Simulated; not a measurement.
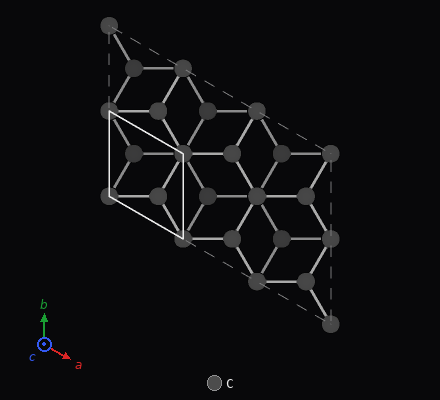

C (P6_3/mmc, No. 194): a calculation's starting geometry.

```cif
data_structure
_symmetry_space_group_name_H-M 'P 1'
_symmetry_Int_Tables_number 1
_cell_length_a 2.4559
_cell_length_b 2.4559
_cell_length_c 7.0106
_cell_angle_alpha 90.000
_cell_angle_beta 90.000
_cell_angle_gamma 120.000
_cell_volume 36.62
loop_
_atom_site_label
_atom_site_type_symbol
_atom_site_fract_x
_atom_site_fract_y
_atom_site_fract_z
_atom_site_occupancy
C1 C 0.00000 0.00000 0.25000 1
C2 C 0.00000 0.00000 0.75000 1
C3 C 0.33333 0.66667 0.25000 1
C4 C 0.66667 0.33333 0.75000 1
```

Q: What will a Z-contrast image along [001] show? Simulated incoherent Z contrast: every atom adds Z^1.7 spread by a probe of 0.77 Å full width; channelling and multiple scattering are left out. Shot noise was added.

A: The columns repeat on a hexagonal net with a repeat of 2.46 Å (plane group p6mm). The brightest columns hold 2 C per repeat; in falling brightness follow 1 C (about 45 %). Brightness is counted from the darkest point of the image. The shortest distance between visible columns is 1.42 Å in projection. Along the beam the structure repeats every 7.01 Å (by the cell; the image doesn't show it).

```
column  atoms along the beam per repeat  peak brightness
     C                              2 C            100 %
     C                              1 C             45 %
```

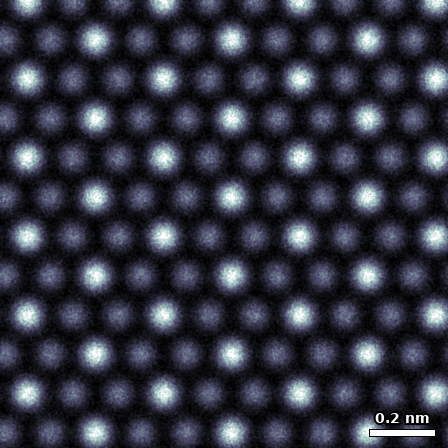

The simulated image.

Run time: a run of the calculation behind this (4 atoms in its input) took 2 s (wall time) on 4 threads (processor not recorded). The program was a development build.
